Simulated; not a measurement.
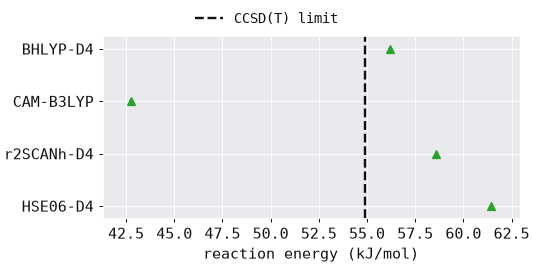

Electronic reaction energy of CH₁₁GaGe₂Si (C[SiH]([GaH2])[GeH2][GeH3]) + CH₄ (C) → CH₈Ge₂ ([CH3][GeH2][GeH3]) + CH₇GaSi (C[SiH2][GaH2]) (SMILES in brackets) at several levels (functionals in def2-TZVPP unless a basis is named), isolated molecules at PBE0-D4 triple-zeta geometries, minima by their frequencies, no zero-point or thermal terms. The line is frozen-core CCSD(T) at the basis limit (MP2 extrapolated from triple and quadruple zeta, plus CCSD(T) less MP2 in a smaller set). No dispersion term is added to CAM-B3LYP.

**What range do the values span, the line included?**

From 42.8 kJ/mol (CAM-B3LYP) to 61.4 kJ/mol (HSE06-D4).

**Give the values.**

| level | kJ/mol | less CCSD(T) limit |
| --- | --- | --- |
| BHLYP-D4 | 56.2 | 1.3 |
| CAM-B3LYP | 42.8 | −12.1 |
| r2SCANh-D4 | 58.6 | 3.7 |
| HSE06-D4 | 61.4 | 6.5 |
| CCSD(T) limit | 54.9 | 0.0 |

Caveats: no scalar relativity up to krypton; outer-core shells are correlated without core-valence functions, which makes the correlated values less sure; one conformer of each flexible molecule.
